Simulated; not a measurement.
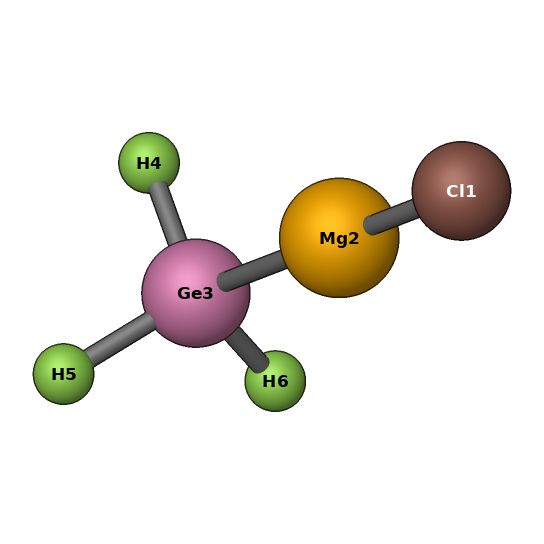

The questions are on Mulliken charges. The geometry was computed by an optimisation with PBE0-D4/def2-TZVP. No frequency run is at hand to confirm it as a minimum. Properties computed with RKS PBE0-D4/def2-TZVP.

List the Mulliken charges.

```tsv
atom	value (e)
Cl1	−0.45
Mg2	0.72
Ge3	−0.31
H4	0.01
H5	0.01
H6	0.01
```

Mulliken values depend strongly on the basis set and can even reverse the polarity of a bond.

Time and hardware: the PBE0-D4/def2-TZVP run behind this (6 atoms in its input) took 15 s of wall time on 2 threads of Intel Xeon Platinum 8259CL. The host was shared, and the program was a development build.
